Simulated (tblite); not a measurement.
## Relaxed scan of C$_{6}$H$_{13}$N

C$_{6}$H$_{13}$N, computed with GFN2-xTB relaxed scan under a harmonic restraint, gas phase (tblite 0.8.0).

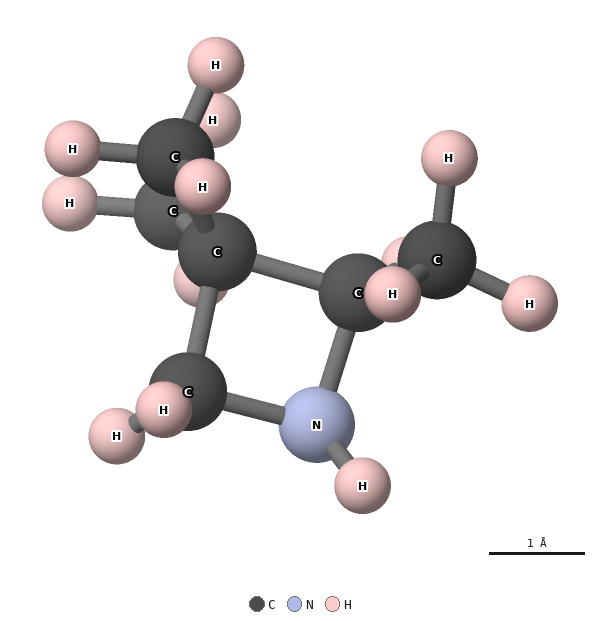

Figure 1. The structure as given in the input (ball-and-stick view, seen at an oblique angle).

**Input file**
```
{"job": {"xc": "GFN2-xTB", "basis": "xTB", "coordinate": [["t", [11, 1, 3, 2], 0.3333333333333333], ["t", [1, 3, 11, 2], 0.3333333333333333], ["t", [3, 11, 1, 2], 0.3333333333333333]], "kind": "drive"}, "charge": 0, "multiplicity": 1}
C      1.788075     0.325461    -1.008987
C      0.761716    -0.629208    -0.415887
N      1.058856    -1.102796     0.942480
C      0.041958    -0.226642     1.526134
C     -0.555984    -0.009410     0.122250
C     -1.752165    -0.913870    -0.142549
C     -0.882689     1.425543    -0.257610
H      1.413903     0.765209    -1.930111
H      2.027784     1.124758    -0.310423
H      2.703986    -0.218935    -1.233113
H      0.612109    -1.468914    -1.105237
H      2.011032    -0.956171     1.258292
H     -0.592231    -0.740988     2.251515
H      0.424933     0.695398     1.978643
H     -2.614770    -0.577820     0.429624
H     -2.010178    -0.898685    -1.199766
H     -1.518952    -1.935349     0.145763
H     -1.114229     1.492620    -1.318689
H     -1.751277     1.762715     0.305258
H     -0.057025     2.097762    -0.040624
```

The first line tells a small driver script what to run in tblite; the rest is the geometry in Å.

Run on 1 CPU thread, shared host.

Run as:
```bash
OMP_NUM_THREADS=1 python <driver script> task.json out
```

**Output**
```
point  coordinate     E/eV
  0    -45.700     -609.01102
```

**Summary**

- outcome: converged
- wall time: 0.64 s
- peak memory: 0.18 GiB

Hardware used: one thread of Intel Xeon Platinum 8488C. The machine was shared with other jobs.
